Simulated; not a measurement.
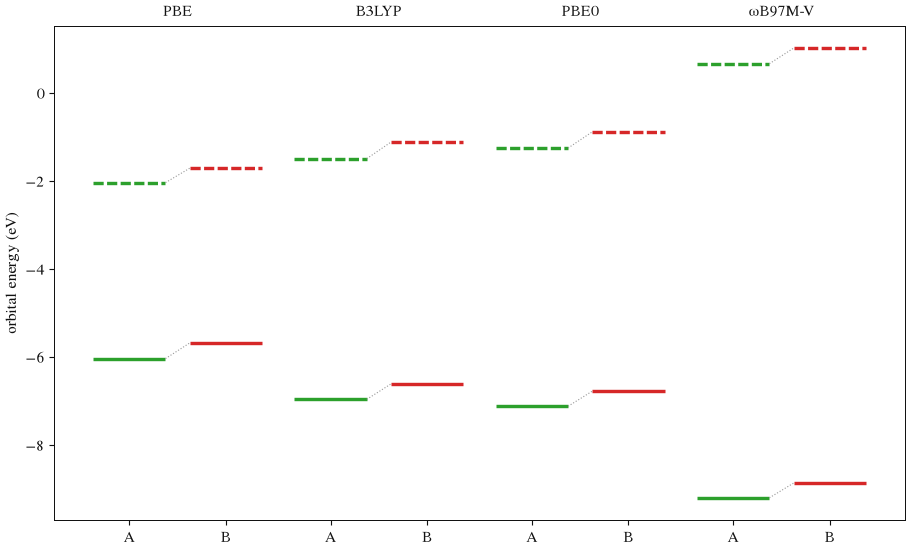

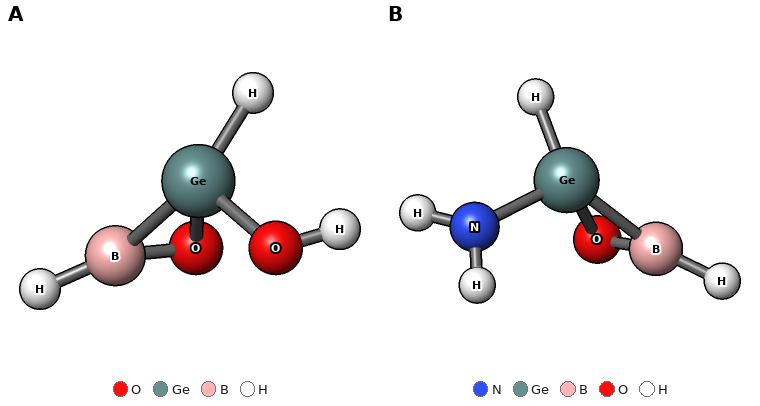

One change: A, BGeH₃O₂ (SMILES [OH][Ge@@H]1[BH][O]1), becomes B, BGeNH₄O (SMILES [NH2][Ge@H]1[BH][O]1). OH on Ge is replaced by NH₂. HOMO (solid) and LUMO (dashed) computed in def2-TZVPP at PBE0-D4/def2-TZVP geometries, both minima by their frequencies, gas phase. Empty levels above zero depend strongly on the basis.

What does the change do to HOMO and LUMO?

Answer. PBE: the HOMO rises by 0.35 eV, the LUMO rises by 0.33 eV, and the separation goes from 4.00 to 3.97 eV. B3LYP: the HOMO rises by 0.35 eV, the LUMO rises by 0.38 eV, and the separation goes from 5.47 to 5.50 eV. PBE0: the HOMO rises by 0.34 eV, the LUMO rises by 0.37 eV, and the separation goes from 5.87 to 5.89 eV. ωB97M-V: the HOMO rises by 0.33 eV, the LUMO rises by 0.35 eV, and the separation goes from 9.86 to 9.88 eV.

Do the functionals agree on the effect?

Answer. They agree on the direction for both levels; the HOMO shift lies between 0.33 and 0.35 eV and the LUMO shift between 0.33 and 0.38 eV, while the separations themselves differ by up to 5.9 eV between functionals.
